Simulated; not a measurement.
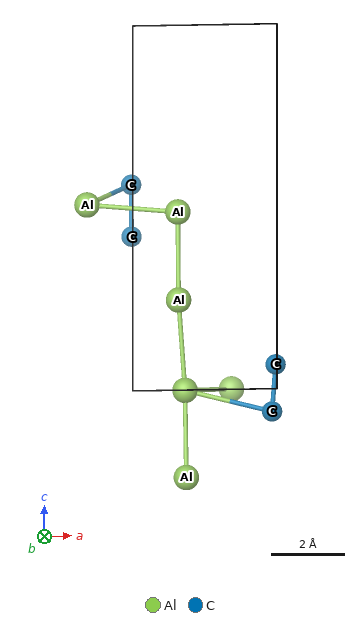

Fig. 1: The starting structure (ball-and-stick view of the cell of the calculation, along the b axis).

Al3C2: geometry relaxation (part 1 of 3)

- system: Al3C2 (P1, 10 atoms in the cell)
- method: DFT PBE, scalar-relativistic, plane waves, PAW

The structure was made by a generator, so it may or may not be a known phase. The run did not end well.

## The input
```yaml
crystal:
  lattice:
    - [4.696391321, -0.0739364059, 0.0100321642]
    - [-2.4122264662, 4.061491014, 0.042918137]
    - [0.0218061326, 0.1203092559, 10.1210463187]
  atoms:
    - { symbol: Al, position: [0.684569353, 0.3253962224, 0.0011967064] }
    - { symbol: Al, position: [0.6823989494, 0.3624518378, 0.5116205209] }
    - { symbol: Al, position: [0.3174567685, 0.6423981636, 0.2470510182] }
    - { symbol: Al, position: [0.3714928761, 0.6969026429, 0.7604305535] }
    - { symbol: Al, position: [0.3622995134, 0.7117695123, -0.00076848] }
    - { symbol: Al, position: [0.3120610197, 0.6473849921, 0.4884187846] }
    - { symbol: C, position: [-0.0097687957, -0.0296937975, 0.0665191423] }
    - { symbol: C, position: [0.9888787116, 0.9670998541, 0.5651173388] }
    - { symbol: C, position: [0.9911648967, 0.0149870267, 0.4227353818] }
    - { symbol: C, position: [0.9661133739, 0.994636879, 0.9376790335] }
basis:
  ecutwfc: 420
kpoints:
  mp_grid: { grid: [6, 6, 2] }
hamiltonian:
  xc: pbe
scf:
  occupations: { method: gaussian, width: 0.2 }
  lower_state_search: "off"
output:
  forces: true
  stress: true
  eigenvalues: true
relax:
  adjacent_minimum: "off"
  f_tol: 0.025
  max_steps: 60
  cell: { stress_tol: 0.25 }
```

Hardware: 1 thread of Intel Xeon @ 2.70GHz, 189 GiB of memory available, shared host.

Launch command:
```bash
dft run input.yaml --threads 1 --pin off --max-ram 2560MiB --backend cpu --events-out ev --progress --plain --runs-dir out
```

## What the program printed
```
Engine: dft, x86_64-unknown-linux-gnu
Pseudopotentials: kind: paw
Pseudopotential: Al, paw, valence charge 3, recommended cutoff 420 eV (normal), Al.paw
Pseudopotential: C, paw, valence charge 4, recommended cutoff 420 eV (normal), C.paw
Functional definition: PBE
  parameter kappa = 0.804
  parameter beta = 0.06672455060314922
  exchange = pbe_x(kappa = kappa, mu = beta*pi^2/3)
  correlation = pbe_c(beta = beta)
Crystal: 10 atoms, lattice volume = 191.219 Å³
Basis set: ecut = 420 eV, 3743 PW (Γ), exchange–correlation on 64×64×144 points (8 copies of the dense FFT grid, shifted against one another)
Bands: 27, of which v1, the nominal top of the filled ones, is band 17 counted from 1 (16 counted from 0)
Symmetry: 1 space group operations
Space group: P1 (ITA 1), of the structure as read, at distance tolerance 5.8e-5 Å
k-points: 40 of 72 (time reversal used)
Non-local potential: Al, projectors of the file, l = 0: 2, l = 1: 2, l = 2: 1
Non-local potential: C, projectors of the file, l = 0: 2, l = 1: 2, l = 2: 1
PAW form: soft (Blöchl's): semilocal exchange-correlation on the pseudo side does not see the compensation charge
PAW one-centre angular grid: Al, 110 points (default); XC on 64 Gauss nodes
PAW one-centre angular grid: C, 110 points (default); XC on 64 Gauss nodes
Initial density: superposition of atomic densities (neutral atoms: chi_scale 0, normalization atom), corrected by the library's trained network
Initial wavefunctions: pseudopotential atomic-orbital guess
Functional: x = pbe(κ = 0.804, μ = 0.2195149727645171), c = pbe(β = 0.06672455060314922)
SCF iter   1: F=—  HF=-4213.330827 eV  |F-HF|=—  |Δ(HF+E_count)|=         —  Δρ=7.36e-3  dr2=2.58e-1  ethr=1.77e-3  ⟨swp⟩=5.6  Hψ=5373  notcnv=0
preconditioner: auto → Kerker (q_TF=auto, 2.046 Å⁻¹)  [metal: Δε(μ)=0.015 eV  Ē_g=7.090 eV  σ=0.200 eV  W_gap=0.04  n_scr=36 (ndim 8)  ℏωp=15.7 eV  f_vac=0.000  D(μ)=4.29/eV (n_scr^D=32)]
SCF iter   2: F=—  HF=-4213.304166 eV  |F-HF|=—  |Δ(HF+E_count)|=   2.67e-2  Δρ=3.88e-3  dr2=7.99e-2  ethr=7.58e-4  ⟨swp⟩=1.0  Hψ=1400  notcnv=0
SCF iter   3: F=—  HF=-4213.294253 eV  |F-HF|=—  |Δ(HF+E_count)|=   9.91e-3  Δρ=6.06e-4  dr2=8.49e-4  ethr=2.35e-4  ⟨swp⟩=2.4  Hψ=1427  notcnv=0
SCF iter   4: F=—  HF=-4213.294329 eV  |F-HF|=—  |Δ(HF+E_count)|=   7.56e-5  Δρ=1.44e-4  dr2=1.06e-4  ethr=2.50e-6  ⟨swp⟩=2.3  Hψ=1623  notcnv=0
SCF iter   5: F=—  HF=-4213.294334 eV  |F-HF|=—  |Δ(HF+E_count)|=   5.31e-6  Δρ=4.57e-5  dr2=1.30e-5  ethr=3.11e-7  ⟨swp⟩=2.6  Hψ=1644  notcnv=0
SCF iter   6: F=—  HF=-4213.294387 eV  |F-HF|=—  |Δ(HF+E_count)|=   5.27e-5  Δρ=1.73e-5  dr2=1.37e-6  ethr=3.81e-8  ⟨swp⟩=2.9  Hψ=1756  notcnv=0
SCF iter   7: F=—  HF=-4213.294387 eV  |F-HF|=—  |Δ(HF+E_count)|=   1.16e-7  Δρ=6.29e-6  dr2=2.71e-7  ethr=4.03e-9  ⟨swp⟩=2.1  Hψ=1588  notcnv=0
SCF iter   8: F=-4213.294387 eV  HF=-4213.294387 eV  |F-HF|=4.47e-9  |Δ(HF+E_count)|=   2.19e-8  Δρ=1.69e-6  dr2=1.84e-8  ethr=2.94e-10  ⟨swp⟩=10.1  Hψ=5297  notcnv=0
SCF 1 converged in 8 iterations: F = -4213.294387 eV  dr2 = 1.84e-8
  greatest PAW one-centre occupation: 0.715 electrons in one spin orbital (limit 2), on the C atom at site 6 (counted from 0), in its partial waves of l = 0
relax step   1: F+E_penalty+E_count = -4213.29438686 eV  Δ(F+E_penalty+E_count) = +0.000e0 eV  max|allowed force component| = 4.517e0 eV/Å  Δτ_max = 0.0000 Å  P = -2.914 GPa  Ω = 191.219 Å³  (8 SCF iters, dr2 threshold 1.00e-7 eV, accepted)
Crystal: 10 atoms, lattice volume = 183.689 Å³
Basis set: ecut = 420 eV, 3609 PW (Γ), exchange–correlation on 64×64×144 points (8 copies of the dense FFT grid, shifted against one another)
Initial density: handed on by an earlier stage of this run
Initial wavefunctions: those handed on with the density
iter 1 solved again at ethr=3.00e-3 eV; its pass at ethr=3.10e-3 eV (dr2=1.02e0 eV) is discarded
SCF iter   1: F=—  HF=-4214.400433 eV  |F-HF|=—  |Δ(HF+E_count)|=         —  Δρ=1.60e-2  dr2=1.03e0  ethr=3.00e-3  ⟨swp⟩=1.0  Hψ=6985  notcnv=0
preconditioner: auto → Kerker (q_TF=auto, 2.060 Å⁻¹)  [metal: Δε(μ)=0.047 eV  Ē_g=7.323 eV  σ=0.200 eV  W_gap=0.13  n_scr=34 (ndim 8)  ℏωp=16.0 eV  f_vac=0.000  D(μ)=3.90/eV (n_scr^D=24)]
SCF iter   2: F=—  HF=-4214.294762 eV  |F-HF|=—  |Δ(HF+E_count)|=   1.06e-1  Δρ=8.23e-3  dr2=3.25e-1  ethr=3.00e-3  ⟨swp⟩=1.0  Hψ=1080  notcnv=0
SCF iter   3: F=—  HF=-4214.255179 eV  |F-HF|=—  |Δ(HF+E_count)|=   3.96e-2  Δρ=1.20e-3  dr2=5.16e-3  ethr=9.55e-4  ⟨swp⟩=2.1  Hψ=1685  notcnv=0
SCF iter   4: F=—  HF=-4214.254873 eV  |F-HF|=—  |Δ(HF+E_count)|=   3.07e-4  Δρ=3.30e-4  dr2=8.20e-4  ethr=1.52e-5  ⟨swp⟩=1.8  Hψ=1659  notcnv=0  defer=1
SCF iter   5: F=—  HF=-4214.254890 eV  |F-HF|=—  |Δ(HF+E_count)|=   1.72e-5  Δρ=1.03e-4  dr2=1.02e-4  ethr=2.41e-6  ⟨swp⟩=1.8  Hψ=1403  notcnv=0  defer=1
SCF iter   6: F=—  HF=-4214.254895 eV  |F-HF|=—  |Δ(HF+E_count)|=   4.74e-6  Δρ=4.32e-5  dr2=1.08e-5  ethr=3.00e-7  ⟨swp⟩=2.4  Hψ=1586  notcnv=0  defer=1
SCF iter   7: F=-4214.254895 eV  HF=-4214.254895 eV  |F-HF|=2.49e-7  |Δ(HF+E_count)|=   6.57e-7  Δρ=1.10e-5  dr2=6.99e-7  ethr=2.94e-9  ⟨swp⟩=7.4  Hψ=6418  notcnv=0
SCF 2 converged in 7 iterations: F = -4214.254895 eV  dr2 = 6.99e-7
relax step   2: F+E_penalty+E_count = -4214.25489516 eV  Δ(F+E_penalty+E_count) = -9.605e-1 eV  max|allowed force component| = 2.807e0 eV/Å  Δτ_max = 0.1945 Å  P = -1.300 GPa  Ω = 183.689 Å³  energy of the carried Pulay correction = +5.663e-3 eV  (7 SCF iters, dr2 threshold 1.00e-6 eV, accepted)
[... from here on the SCF iterations and repeated set-up lines of each step are left out, up to the last step ...]
SCF 3 converged in 8 iterations: F = -4215.346795 eV  dr2 = 9.34e-8
relax step   3: F+E_penalty+E_count = -4215.34679489 eV  Δ(F+E_penalty+E_count) = -1.092e0 eV  max|allowed force component| = 1.617e0 eV/Å  Δτ_max = 0.1982 Å  P = +0.325 GPa  Ω = 179.892 Å³  energy of the carried Pulay correction = +8.605e-3 eV  (8 SCF iters, dr2 threshold 1.00e-6 eV, accepted)
SCF 4 converged in 9 iterations: F = -4216.322609 eV  dr2 = 9.61e-7
relax step   4: F+E_penalty+E_count = -4216.32260892 eV  Δ(F+E_penalty+E_count) = -9.758e-1 eV  max|allowed force component| = 2.093e0 eV/Å  Δτ_max = 0.1950 Å  P = +0.467 GPa  Ω = 180.122 Å³  energy of the carried Pulay correction = +8.426e-3 eV  (9 SCF iters, dr2 threshold 1.00e-6 eV, accepted)
SCF 5 converged in 8 iterations: F = -4217.430820 eV  dr2 = 5.01e-7
relax step   5: F+E_penalty+E_count = -4217.43081954 eV  Δ(F+E_penalty+E_count) = -1.108e0 eV  max|allowed force component| = 2.417e0 eV/Å  Δτ_max = 0.1940 Å  P = -1.043 GPa  Ω = 181.432 Å³  energy of the carried Pulay correction = +7.405e-3 eV  (8 SCF iters, dr2 threshold 1.00e-6 eV, accepted)
SCF 6 converged in 7 iterations: F = -4218.233647 eV  dr2 = 2.34e-7
relax step   6: F+E_penalty+E_count = -4218.23364661 eV  Δ(F+E_penalty+E_count) = -8.028e-1 eV  max|allowed force component| = 1.853e0 eV/Å  Δτ_max = 0.2000 Å  P = -1.038 GPa  Ω = 179.699 Å³  energy of the carried Pulay correction = +8.757e-3 eV  (7 SCF iters, dr2 threshold 1.00e-6 eV, accepted)
SCF 7 converged in 8 iterations: F = -4218.811270 eV  dr2 = 5.92e-7
relax step   7: F+E_penalty+E_count = -4218.81127010 eV  Δ(F+E_penalty+E_count) = -5.776e-1 eV  max|allowed force component| = 9.207e-1 eV/Å  Δτ_max = 0.1947 Å  P = +0.272 GPa  Ω = 178.041 Å³  energy of the carried Pulay correction = +1.006e-2 eV  (8 SCF iters, dr2 threshold 1.00e-6 eV, accepted)
SCF 8 converged in 8 iterations: F = -4219.248238 eV  dr2 = 2.74e-7
relax step   8: F+E_penalty+E_count = -4219.24823799 eV  Δ(F+E_penalty+E_count) = -4.370e-1 eV  max|allowed force component| = 1.170e0 eV/Å  Δτ_max = 0.2000 Å  P = +0.263 GPa  Ω = 174.882 Å³  energy of the carried Pulay correction = +1.258e-2 eV  (8 SCF iters, dr2 threshold 1.00e-6 eV, accepted)
SCF 9 converged in 8 iterations: F = -4219.761401 eV  dr2 = 3.22e-7
relax step   9: F+E_penalty+E_count = -4219.76140120 eV  Δ(F+E_penalty+E_count) = -5.132e-1 eV  max|allowed force component| = 1.606e0 eV/Å  Δτ_max = 0.1949 Å  P = +0.136 GPa  Ω = 170.945 Å³  energy of the carried Pulay correction = +1.578e-2 eV  (8 SCF iters, dr2 threshold 1.00e-6 eV, accepted)
SCF 10 converged in 8 iterations: F = -4220.366220 eV  dr2 = 9.72e-8
relax step  10: F+E_penalty+E_count = -4220.36621994 eV  Δ(F+E_penalty+E_count) = -6.048e-1 eV  max|allowed force component| = 1.672e0 eV/Å  Δτ_max = 0.2000 Å  P = +0.290 GPa  Ω = 165.974 Å³  energy of the carried Pulay correction = +1.993e-2 eV  (8 SCF iters, dr2 threshold 1.00e-6 eV, accepted)
SCF 11 converged in 8 iterations: F = -4220.933457 eV  dr2 = 2.71e-7
relax step  11: F+E_penalty+E_count = -4220.93345686 eV  Δ(F+E_penalty+E_count) = -5.672e-1 eV  max|allowed force component| = 9.117e-1 eV/Å  Δτ_max = 0.2000 Å  P = -0.405 GPa  Ω = 161.382 Å³  energy of the carried Pulay correction = +2.386e-2 eV  (8 SCF iters, dr2 threshold 1.00e-6 eV, accepted)
SCF 12 converged in 8 iterations: F = -4221.442755 eV  dr2 = 2.08e-7
relax step  12: F+E_penalty+E_count = -4221.44275485 eV  Δ(F+E_penalty+E_count) = -5.093e-1 eV  max|allowed force component| = 1.492e0 eV/Å  Δτ_max = 0.1957 Å  P = -1.366 GPa  Ω = 155.577 Å³  energy of the carried Pulay correction = +2.898e-2 eV  (8 SCF iters, dr2 threshold 1.00e-6 eV, accepted)
SCF 13 converged in 7 iterations: F = -4221.910887 eV  dr2 = 4.83e-7
relax step  13: F+E_penalty+E_count = -4221.91088710 eV  Δ(F+E_penalty+E_count) = -4.681e-1 eV  max|allowed force component| = 1.393e0 eV/Å  Δτ_max = 0.1949 Å  P = -1.422 GPa  Ω = 150.749 Å³  energy of the carried Pulay correction = +3.338e-2 eV  (7 SCF iters, dr2 threshold 1.00e-6 eV, accepted)
SCF 14 converged in 8 iterations: F = -4222.269371 eV  dr2 = 9.98e-8
relax step  14: F+E_penalty+E_count = -4222.26937103 eV  Δ(F+E_penalty+E_count) = -3.585e-1 eV  max|allowed force component| = 8.495e-1 eV/Å  Δτ_max = 0.2000 Å  P = -0.201 GPa  Ω = 145.971 Å³  energy of the carried Pulay correction = +3.785e-2 eV  (8 SCF iters, dr2 threshold 1.00e-6 eV, accepted)
SCF 15 converged in 7 iterations: F = -4222.598994 eV  dr2 = 8.17e-7
relax step  15: F+E_penalty+E_count = -4222.59899403 eV  Δ(F+E_penalty+E_count) = -3.296e-1 eV  max|allowed force component| = 9.358e-1 eV/Å  Δτ_max = 0.1959 Å  P = +0.547 GPa  Ω = 143.232 Å³  energy of the carried Pulay correction = +4.047e-2 eV  (7 SCF iters, dr2 threshold 1.00e-6 eV, accepted)
SCF 16 converged in 7 iterations: F = -4222.857186 eV  dr2 = 7.25e-7
relax step  16: F+E_penalty+E_count = -4222.85718552 eV  Δ(F+E_penalty+E_count) = -2.582e-1 eV  max|allowed force component| = 4.893e-1 eV/Å  Δτ_max = 0.2000 Å  P = +0.077 GPa  Ω = 142.398 Å³  energy of the carried Pulay correction = +4.128e-2 eV  (7 SCF iters, dr2 threshold 1.00e-6 eV, accepted)
SCF 17 converged in 7 iterations: F = -4222.969983 eV  dr2 = 1.91e-7
relax step  17: F+E_penalty+E_count = -4222.96998285 eV  Δ(F+E_penalty+E_count) = -1.128e-1 eV  max|allowed force component| = 4.356e-1 eV/Å  Δτ_max = 0.1944 Å  P = -0.354 GPa  Ω = 142.287 Å³  energy of the carried Pulay correction = +4.139e-2 eV  (7 SCF iters, dr2 threshold 1.00e-6 eV, accepted)
SCF 18 converged in 7 iterations: F = -4223.086372 eV  dr2 = 5.94e-7
relax step  18: F+E_penalty+E_count = -4223.08637217 eV  Δ(F+E_penalty+E_count) = -1.164e-1 eV  max|allowed force component| = 2.864e-1 eV/Å  Δτ_max = 0.1912 Å  P = -0.028 GPa  Ω = 141.547 Å³  energy of the carried Pulay correction = +4.210e-2 eV  (7 SCF iters, dr2 threshold 1.00e-6 eV, accepted)
SCF 19 converged in 8 iterations: F = -4223.243458 eV  dr2 = 1.89e-7
relax step  19: F+E_penalty+E_count = -4223.24345779 eV  Δ(F+E_penalty+E_count) = -1.571e-1 eV  max|allowed force component| = 5.762e-1 eV/Å  Δτ_max = 0.2000 Å  P = +0.080 GPa  Ω = 142.411 Å³  energy of the carried Pulay correction = +4.126e-2 eV  (8 SCF iters, dr2 threshold 1.00e-6 eV, accepted)
SCF 20 converged in 6 iterations: F = -4223.346800 eV  dr2 = 5.68e-7
relax step  20: F+E_penalty+E_count = -4223.34679970 eV  Δ(F+E_penalty+E_count) = -1.033e-1 eV  max|allowed force component| = 5.601e-1 eV/Å  Δτ_max = 0.1903 Å  P = -0.236 GPa  Ω = 145.233 Å³  energy of the carried Pulay correction = +3.855e-2 eV  (6 SCF iters, dr2 threshold 1.00e-6 eV, accepted)
SCF 21 converged in 7 iterations: F = -4223.399073 eV  dr2 = 1.04e-7
relax step  21: F+E_penalty+E_count = -4223.39907271 eV  Δ(F+E_penalty+E_count) = -5.227e-2 eV  max|allowed force component| = 4.339e-1 eV/Å  Δτ_max = 0.1641 Å  P = +0.612 GPa  Ω = 145.927 Å³  energy of the carried Pulay correction = +3.789e-2 eV  (7 SCF iters, dr2 threshold 1.00e-6 eV, accepted)
SCF 22 converged in 6 iterations: F = -4223.417878 eV  dr2 = 3.06e-7
relax step  22: F+E_penalty+E_count = -4223.41787808 eV  Δ(F+E_penalty+E_count) = -1.881e-2 eV  max|allowed force component| = 1.279e-1 eV/Å  Δτ_max = 0.1138 Å  P = -0.389 GPa  Ω = 147.345 Å³  energy of the carried Pulay correction = +3.655e-2 eV  (6 SCF iters, dr2 threshold 1.00e-6 eV, accepted)
SCF 23 converged in 6 iterations: F = -4223.424047 eV  dr2 = 3.99e-8
relax step  23: F+E_penalty+E_count = -4223.42404723 eV  Δ(F+E_penalty+E_count) = -6.169e-3 eV  max|allowed force component| = 2.092e-1 eV/Å  Δτ_max = 0.0659 Å  P = -0.180 GPa  Ω = 146.834 Å³  energy of the carried Pulay correction = +3.703e-2 eV  (6 SCF iters, dr2 threshold 1.00e-6 eV, accepted)
SCF 24 converged in 7 iterations: F = -4223.513992 eV  dr2 = 8.85e-8
relax step  24: F+E_penalty+E_count = -4223.51399244 eV  Δ(F+E_penalty+E_count) = -8.995e-2 eV  max|allowed force component| = 4.315e-1 eV/Å  Δτ_max = 0.1997 Å  P = -0.232 GPa  Ω = 145.238 Å³  energy of the carried Pulay correction = +3.855e-2 eV  (7 SCF iters, dr2 threshold 1.00e-6 eV, accepted)
SCF 25 converged in 7 iterations: F = -4223.479935 eV  dr2 = 2.21e-7
relax step  25: F+E_penalty+E_count = -4223.47993546 eV  Δ(F+E_penalty+E_count) = +3.406e-2 eV  max|allowed force component| = 2.127e0 eV/Å  Δτ_max = 0.1947 Å  P = +0.047 GPa  Ω = 144.329 Å³  energy of the carried Pulay correction = +3.942e-2 eV  (7 SCF iters, dr2 threshold 1.00e-6 eV, rejected (line search))
SCF 26 converged in 9 iterations: F = -4223.619821 eV  dr2 = 6.60e-10
relax step  26: F+E_penalty+E_count = -4223.61982101 eV  Δ(F+E_penalty+E_count) = -1.058e-1 eV  max|allowed force component| = 4.509e-1 eV/Å  Δτ_max = 0.0974 Å  P = +0.371 GPa  Ω = 145.407 Å³  energy of the carried Pulay correction = +3.839e-2 eV  (9 SCF iters, accepted)
SCF 27 converged in 6 iterations: F = -4223.659303 eV  dr2 = 1.42e-7
relax step  27: F+E_penalty+E_count = -4223.65930305 eV  Δ(F+E_penalty+E_count) = -3.948e-2 eV  max|allowed force component| = 4.198e-1 eV/Å  Δτ_max = 0.0972 Å  P = +0.165 GPa  Ω = 146.126 Å³  energy of the carried Pulay correction = +3.770e-2 eV  (6 SCF iters, dr2 threshold 1.00e-6 eV, accepted)
SCF 28 converged in 7 iterations: F = -4223.756344 eV  dr2 = 6.90e-7
relax step  28: F+E_penalty+E_count = -4223.75634375 eV  Δ(F+E_penalty+E_count) = -9.704e-2 eV  max|allowed force component| = 4.353e-1 eV/Å  Δτ_max = 0.1500 Å  P = +0.179 GPa  Ω = 146.520 Å³  energy of the carried Pulay correction = +3.733e-2 eV  (7 SCF iters, dr2 threshold 1.00e-6 eV, accepted)
SCF 29 converged in 7 iterations: F = -4223.874885 eV  dr2 = 7.05e-7
relax step  29: F+E_penalty+E_count = -4223.87488460 eV  Δ(F+E_penalty+E_count) = -1.185e-1 eV  max|allowed force component| = 5.937e-1 eV/Å  Δτ_max = 0.1954 Å  P = +0.301 GPa  Ω = 146.238 Å³  energy of the carried Pulay correction = +3.760e-2 eV  (7 SCF iters, dr2 threshold 1.00e-6 eV, accepted)
Crystal: 10 atoms, lattice volume = 145.066 Å³
Basis set: ecut = 420 eV, 2823 PW (Γ), exchange–correlation on 64×64×144 points (8 copies of the dense FFT grid, shifted against one another)
iter 1 solved again at ethr=1.29e-3 eV; its pass at ethr=3.10e-3 eV (dr2=4.37e-1 eV) is discarded
```

The PBE cell relaxation behind this (10 atoms in its input) was stopped at its time limit after 9.7 min of wall time on one thread of Intel Xeon at 2.7 GHz. The machine was shared with other jobs. The program was a development build.
